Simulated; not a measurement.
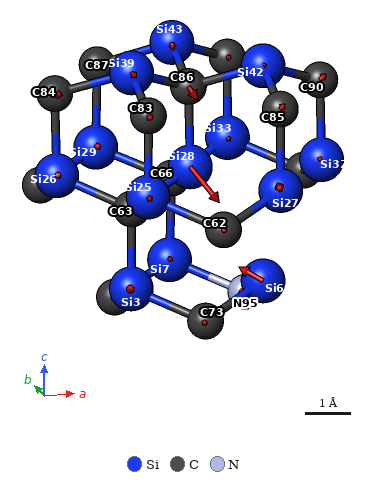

This is a relaxation of a defect cell of composition Si48C46N. The starting structure is drawn; red arrows show the displacements, 3 times their true length.

The picture is a ball-and-stick view of the atoms within 4.2 Å of the atom that moves most (axes of the cell of the calculation (origin shifted)), seen slightly off an axis.

Method: DFT, PBEsol, PAW, plane waves. (plane-wave cutoff 420 eV; k-point mesh 1 × 1 × 1; mesh shifted by (0.25, 0.25, 0.25); collinear spin; atoms relaxed in a fixed cell; force threshold 0.03 eV/Å; at most 80 steps)

Question: What did the optimiser do to the structure, and how much energy did it gain?

Answer: The largest move is that of a Si atom, 0.36 Å roughly along [2 −1 −2]. Largest moves by element: Si 0.36 Å, C 0.15 Å, N 0.14 Å. The lattice vectors keep their values. Near-neighbour distances that change, for instance: Si–Si 3.070 → 2.532 Å, C–Si 1.872 → 2.041 Å, C–Si 1.802 → 1.896 Å, N–Si 1.867 → 1.945 Å. New bonds form, among them: Si–Si (3.07 → 2.53 Å). Bond angles that change, for instance: C–Si–C 109.9° → 99.3°, Si–C–Si 108.2° → 117.9°, Si–C–Si 109.7° → 116.5°. The energy falls by 2.024 eV per cell of the calculation in 9 geometry steps. Largest force component: 1.9 eV/Å at the start, 0.011 eV/Å at the end. The run took 9.1 s on 1 × NVIDIA GB200 with 8 threads of Arm Neoverse-V2, peak memory 2 GiB.
